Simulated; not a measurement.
# CB2ClF (SMILES FB1B=C1Cl): what the fields show

```xyz
5

C    -0.9165    3.2885   -3.0896
B    -2.1840    3.0391   -3.5971
B    -1.7214    1.9740   -2.5835
Cl    0.5925    3.8998   -2.7107
F    -1.5000    0.9943   -1.7616
```

Geometry: PBE0-D3(BJ)/def2-SVP.

Computed with isolated molecule in a Gaussian basis; Kohn-Sham density functional theory, functional PBE0.

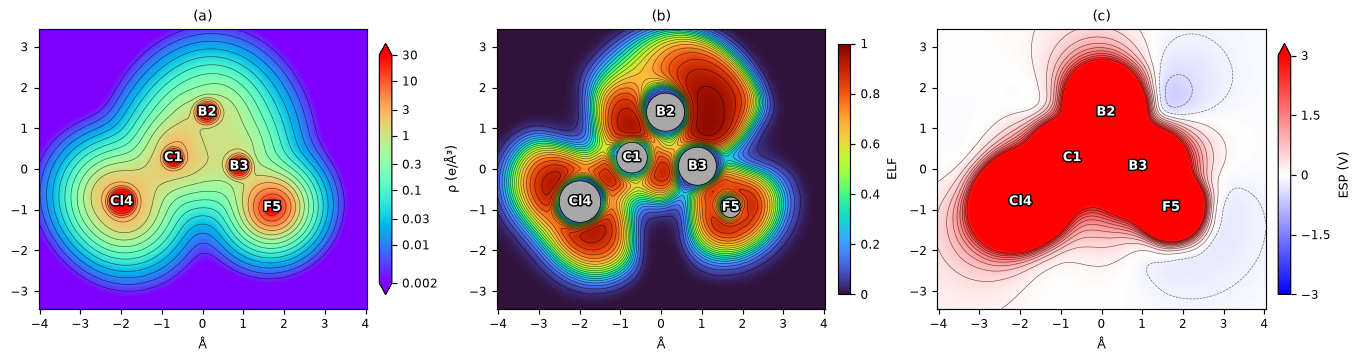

Figure 1. (a) total electron density; (b) ELF; (c) molecular electrostatic potential on the molecular plane. Grey discs cover the atomic cores in the ELF map.

What does the map show?

The section cuts through C, B, Cl and F sites.
B–F (1.30 Å): ρ at the midpoint is about 2.4 e/Å³; the ELF peaks at about 0.85 between the atoms; a polar covalent bond.
C–B (1.39 Å): ρ at the midpoint is about 1.6 e/Å³; the ELF peaks at about 0.80 between the atoms; a covalent bond.
B–B (1.54 Å): ρ is about 1 e/Å³ halfway; the ELF peaks at about 0.75 between the atoms.
C–Cl (1.67 Å): ρ at the midpoint is about 1.6 e/Å³; the ELF peaks at about 0.90 between the atoms: localised, covalent bonding.
The ELF also peaks beside Cl4 and F5, away from the bonds: lone-pair regions.
In this plane, outside the dense part of the molecule, the potential is most negative (−0.6 V) near F5.

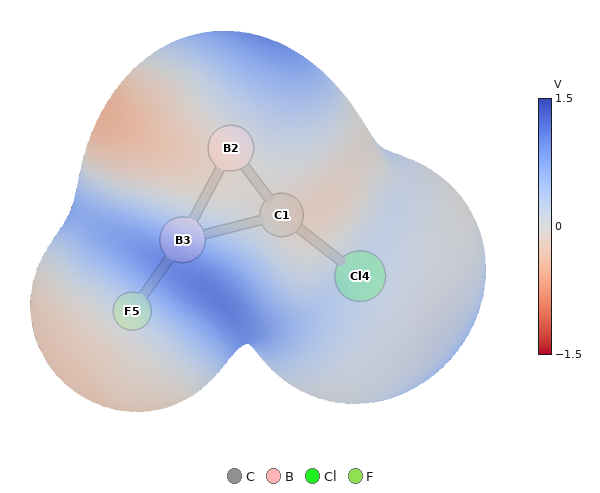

Figure 2. The electrostatic potential painted on the density surface at 0.002 e/bohr³, seen at a tilt; the colour scale runs from red (negative) to blue (positive).

Where is the surface potential most negative and most positive?

The most negative region (about −0.5 V, or −12 kcal/mol for a unit charge) lies over F5, the most positive (about +1.2 V, or +28 kcal/mol for a unit charge) over B3 and Cl4. Cl4 shows a σ-hole: about +1.1 V, or +25 kcal/mol for a unit charge at the tip opposite its bond, against about 0.0 V on its flanks.

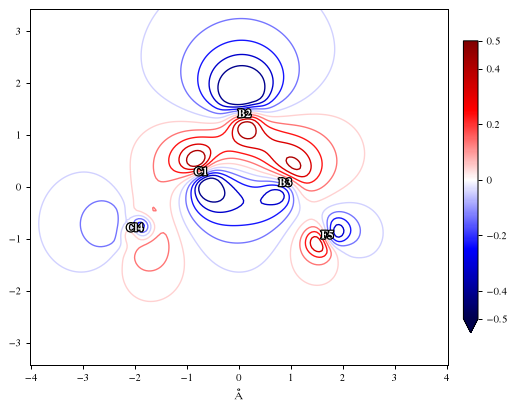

Figure 3. One frontier orbital on the molecular plane (values in Å⁻³ᐟ²; the overall sign is arbitrary).

Which orbital is it: HOMO or LUMO?

The LUMO, at −2.78 eV. By Hirshfeld shares it lies mainly on B2 (about 55 %), C1 (about 15 %), B3 (about 15 %) and Cl4 (about 10 %); it is symmetric in the molecular plane (an in-plane orbital: σ, lone-pair or in-plane π type).

Cost: the run behind this (5 atoms in its input) took 4.5 s of wall time on one thread of Intel Xeon 6975P-C (Granite Rapids). Launch command: `dft run input.yaml --threads 1 --pin off --max-ram 2610MiB --events-out events.jsonl --progress --plain --runs-dir runs`. The host was shared, and the program was a development build.
